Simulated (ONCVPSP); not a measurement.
**B: pseudopotential generation**

- system: boron (B, Z = 5), core none, reference valence 1s2 2s1 2p2, valence charge 5.
- method: ONCV potential, PBE, scalar-relativistic, made with ONCVPSP 4.0.1

**Input file**
```
# ATOM AND REFERENCE CONFIGURATION
# atsym  z   nc   nv     iexc    psfile
  B 5.00    0    3        4      upf
#
#   n    l    f
    1    0    2.00
    2    0    1.00
    2    1    2.00
#
# PSEUDOPOTENTIAL AND OPTIMIZATION
# lmax
    1
#
#   l,   rc,      ep,       ncon, nbas, qcut
    0    0.50    0.00    4    7   21.40
    1    2.75    0.00    4    8    6.10
#
# LOCAL POTENTIAL
# lloc, lpopt,  rc(5),   dvloc0
    4    5    0.45    6.00
#
# VANDERBILT-KLEINMAN-BYLANDER PROJECTORs
# l, nproj, debl
    0    2    3.00
    1    2    1.30
#
# MODEL CORE CHARGE
# icmod, fcfact, rcfact
    0    0.00    0.00
#
# LOG DERIVATIVE ANALYSIS
# epsh1, epsh2, depsh
   -8.00    5.00    0.04
#
# OUTPUT GRID
# rlmax, drl
    6.00    0.01
#
# TEST CONFIGURATIONS
# ncnf
    4
# nvcnf
#   n    l    f
    3
    1    0    2.00
    2    0    2.00
    2    1    1.00
#
    3
    1    0    2.00
    2    0    2.00
    2    1    0.00
#
    3
    1    0    2.00
    2    0    1.00
    2    1    0.00
#
    3
    1    0    2.00
    2    0    0.00
    2    1    3.00
#
```

Command:
```bash
oncvpsp.x < B.dat > B.out
```

**Output (extracts)**
```
ONCVPSP  (Optimized Norm-Conservinng Vanderbilt PSeudopotential)
scalar-relativistic version 4.0.1

#   n    l    f        energy (Ha)
    1    0    2.00    -6.6788381E+00
    2    0    1.00    -3.6458281E-01
    2    1    2.00    -1.4913075E-01

Reference configufation results
  iterations    20
  all-electron total energy (Ha)   -2.43881806D+01

Begin loop to  construct optimized pseudo wave functions
and semi-local pseudopoentials for all angular momenta

Calculating optimized projector #   1

 for l=   0

    Fraction of norm inside rc  0.830368
    Optimizing pswf for qcut=  21.40 a_B^-1,  ecut= 229.04 Ha
    Residual kinetic energy error=  9.59D-05 Ha

    Energy error per electron        Cutoff
         Ha          eV             Ha
         0.01000     0.27211      157.16
         0.00100     0.02721      194.30
         0.00010     0.00272      228.62
         0.00001     0.00027      492.78

Calculating optimized projector #   2

 for l=   0

    Fraction of norm inside rc  0.022201
    Optimizing pswf for qcut=  21.40 a_B^-1,  ecut= 229.04 Ha
    Residual kinetic energy error=  1.24D-05 Ha

    Energy error per electron        Cutoff
         Ha          eV             Ha
         0.01000     0.27211      102.80
         0.00100     0.02721      155.37
         0.00010     0.00272      196.93
         0.00001     0.00027      233.03

   Wellstate for l =  1  n =  4
     eigenvalue =   1.1509
     asymptotic potential =   1.6509
     half-point radius =  4.9801

Calculating optimized projector #   1

 for l=   1

    Fraction of norm inside rc  0.725310
    Optimizing pswf for qcut=   6.09 a_B^-1,  ecut=  18.57 Ha
    Residual kinetic energy error=  1.09D-09 Ha

    Energy error per electron        Cutoff
         Ha          eV             Ha
         0.01000     0.27211        6.17
         0.00100     0.02721        8.94
         0.00010     0.00272       11.32
         0.00001     0.00027       13.31

Calculating optimized projector #   2

 for l=   1

    Fraction of norm inside rc  0.299625
    Optimizing pswf for qcut=   6.09 a_B^-1,  ecut=  18.57 Ha
    Residual kinetic energy error=  1.17D-07 Ha

    Energy error per electron        Cutoff
         Ha          eV             Ha
         0.01000     0.27211        8.36
         0.00100     0.02721       11.31
         0.00010     0.00272       13.76
         0.00001     0.00027       15.68

Construct Vanderbilt / Kleinmman-Bylander projectors

B matrix Hermiticity error, ll=   0
   1   2    4.9633E-04

  Orthonormal projector coefficients -2.7702E+01 -7.9766E+00

B matrix Hermiticity error, ll=   1
   1   2   -1.5258E-05

  Orthonormal projector coefficients -5.1462E+00 -5.1752E-01

Pseudoatom total energy  -24.131412

Diagnostic tests using Vanderbilt-Kleinman-Bylander pseudopotentials
  1 or more projectors used as specified by nproj input data

   l    rcore       rmatch      e in        delta e   norm test  slope test

   0   0.5010261   0.5162383  -6.6788381  -0.0000726   1.0001831   1.0002047
   0   0.5010261   0.5162383  -0.3645828   0.0000181   1.0001018   1.0001083

   1   2.7560356   2.8397148  -0.1491307  -0.0000003   1.0000083   1.0000117
   1   2.7560356   2.8397148   1.1508693   0.0000058   1.0000353   1.0000353

 Testing for bound ghosts
   n   l    E NL Schr. Eq   E Basis Diag.   E Cutoff

   1   0       -6.678911       -6.672828    749.51
   2   0       -0.364565        2.109907    749.51

   2   1       -0.149131       -0.148495     39.79

 Testing for highly-localized positive-energy ghosts
       l    <radius>/rc     E Basis Diag.   E Cutoff

Test configuration 0

   n   l     f        eae           eps        diff
   1   0  2.0000   -6.67883813   -6.67891077   -7.26D-05
   2   0  1.0000   -0.36458281   -0.36456469    1.81D-05
   2   1  2.0000   -0.14913075   -0.14913102   -2.74D-07

    Total energies and differences
      AE_ref= -2.43881806D+01  AE_tst= -2.43881806D+01  dif=  0.00D+00
      PS_ref= -2.41314120D+01  PS_tst= -2.41314120D+01  dif=  2.84D-14
      PSP excitation error= -2.84D-14

Test configuration 1

   n   l     f        eae           eps        diff
   1   0  2.0000   -6.63656389   -6.62124270    1.53D-02
   2   0  2.0000   -0.34702672   -0.34551114    1.52D-03
   2   1  1.0000   -0.13254806   -0.13213637    4.12D-04

    Total energies and differences
      AE_ref= -2.43881806D+01  AE_tst= -2.46031956D+01  dif= -2.15D-01
      PS_ref= -2.41314120D+01  PS_tst= -2.43458606D+01  dif= -2.14D-01
      PSP excitation error= -5.66D-04

Test configuration 2

   n   l     f        eae           eps        diff
   1   0  2.0000   -7.11562878   -7.08109861    3.45D-02
   2   0  2.0000   -0.71701471   -0.71141735    5.60D-03

    Total energies and differences
      AE_ref= -2.43881806D+01  AE_tst= -2.43011379D+01  dif=  8.70D-02
      PS_ref= -2.41314120D+01  PS_tst= -2.40463619D+01  dif=  8.51D-02
      PSP excitation error=  1.99D-03

Test configuration 3

   n   l     f        eae           eps        diff
   1   0  2.0000   -7.76055369   -7.72002628    4.05D-02
   2   0  1.0000   -1.15669543   -1.14817955    8.52D-03

    Total energies and differences
      AE_ref= -2.43881806D+01  AE_tst= -2.33668887D+01  dif=  1.02D+00
      PS_ref= -2.41314120D+01  PS_tst= -2.31191658D+01  dif=  1.01D+00
      PSP excitation error=  9.05D-03

Test configuration 4

   n   l     f        eae           eps        diff
   1   0  2.0000   -6.71632135   -6.73247558   -1.62D-02
   2   1  3.0000   -0.16322965   -0.16372618   -4.97D-04

    Total energies and differences
      AE_ref= -2.43881806D+01  AE_tst= -2.41724628D+01  dif=  2.16D-01
      PS_ref= -2.41314120D+01  PS_tst= -2.39151399D+01  dif=  2.16D-01
      PSP excitation error= -5.54D-04
```

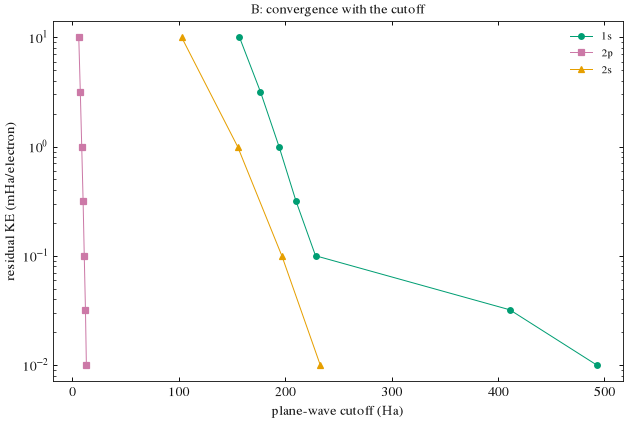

*Residual kinetic energy of the pseudo-waves (the first of each channel, and further valence shells) beyond the plane-wave cutoff, as the generator prints it.*

- Hardest wave at 1 mHa per electron: 1s, with rc = 0.50 bohr and qcut = 21.4 1/bohr. The optimisation minimises, but can't always remove, the kinetic energy above qcut²/2 = 229.0 Ha, and a larger rc would as a rule soften the wave at some cost in transferability.
- Cutoffs for the occupied states: 194 Ha for 1 mHa and 229 Ha for 0.1 mHa per electron. The first is set by 1s.
- Cutoffs for 1 mHa per electron: 1s: 194 Ha; 2s: 155 Ha; 2p: 8.9 Ha.

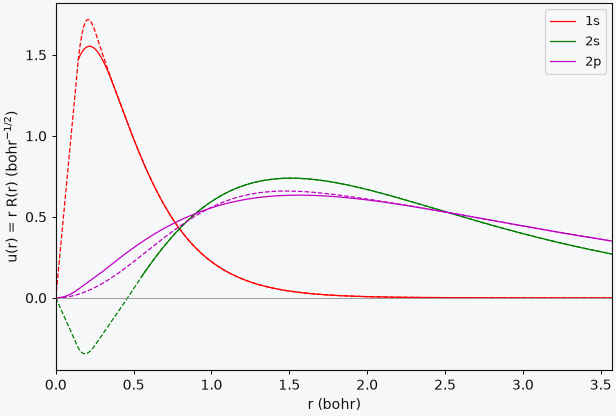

*Partial waves u(r) = r R(r), all-electron (solid) and pseudo (dashed). The innermost oscillations of some all-electron curves aren't drawn. Reference configuration 1s2 2s1 2p2.*

- Matching radii: 1s at 0.50 bohr; 2s at 0.50 bohr; 2p at 2.75 bohr. The curves merge smoothly, so the plot gives these only roughly.
- Nodes of the pseudo-waves: 1s has no node; 2s has a node at about 0.5 bohr; 2p has no node. A node in 2s is expected, since a lower shell of the same l is also in the valence and the two must stay orthogonal.

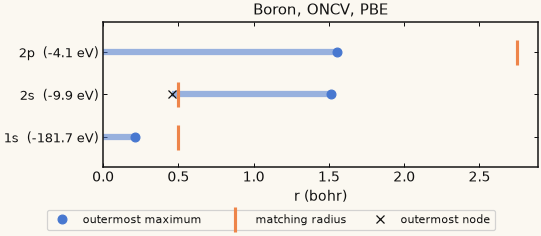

*Outer shells of the all-electron reference atom: each bar runs from the outermost node (or the nucleus) to the outermost maximum of u(r); the tick is the radius chosen for the pseudo-wave. Shells without a tick have no pseudo-wave of their own. Levels, nodes and maxima are from ld1.x, scalar-relativistic.*

- Radii against the shells: 1s: 0.50 bohr, outside the maximum; 2s: 0.50 bohr, between node and maximum; 2p: 2.75 bohr, outside the maximum.

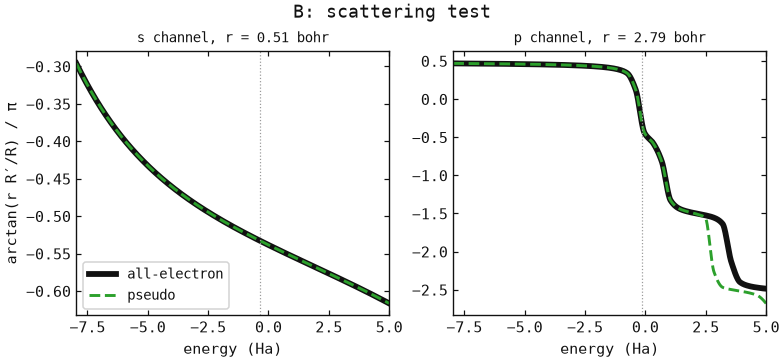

*Unwrapped phase arctan(r R′/R) in units of π against energy, all-electron (solid) and pseudo (dashed); the pseudo phase is matched to the all-electron one at the reference energy. Here R(r) is the radial function. A near-vertical step is a level narrower than the spacing of the points behind the curves. The dotted line marks the reference energy of the channel. Not drawn: d: not judged; f: not judged.*

- Range over which the phases agree within 0.05 rad: s: over the whole range drawn; p: up to about 2.3 Ha.
- Ghost states: Going away from the reference energies, the phases part by more than π/2 in: p at about 2.7 Ha (above its reference energy, pseudo phase lower). Such a step is either a state that only one of the two atoms has or an ordinary level shifted in energy. The separate test gives: no bound ghost flagged; no localised positive-energy state flagged.

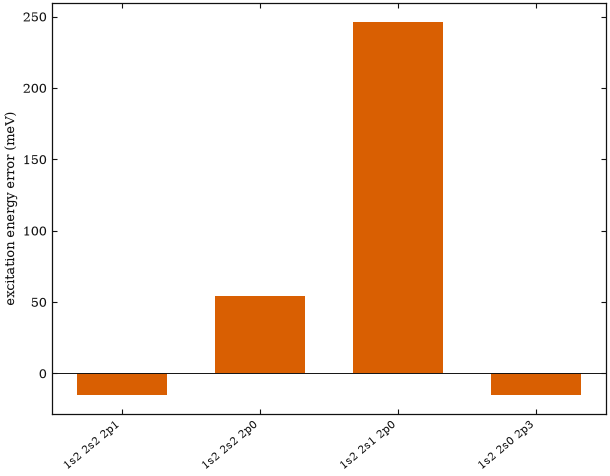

*Errors, all-electron minus pseudo, of the energies of valence configurations relative to the unpolarised reference 1s2 2s1 2p2.*

- Worst configuration: 1s2 2s1 2p0 (charge +2): the error is +246 meV on an all-electron energy of +27.79 eV relative to the reference, or 0.89 %.
- Errors in meV: 1s2 2s2 2p1: -15; 1s2 2s2 2p0: +54; 1s2 2s1 2p0: +246; 1s2 2s0 2p3: -15.

**Summary**

- outcome: generated
- cutoffs needed: 194 Ha and 229 Ha (the cutoffs at which the residual kinetic energy of the hardest occupied pseudo-wave falls to 1 and 0.1 mHa per electron)
- ghost test: no bound ghost flagged; no localised positive-energy state flagged
- largest excitation error: +246 meV (all-electron minus pseudo) for 1s2 2s1 2p0, out of 4 test configurations
- range over which the phases arctan(r R′/R) at the test radius agree within 0.05 rad (a looser test near the poles than one of phase shifts): s: over the whole range computed; p: up to about 2.3 Ha; d: not judged, local potential alone; f: not judged, local potential alone
- hardware: 1 CPU thread, shared host
- wall time: 1.9 s
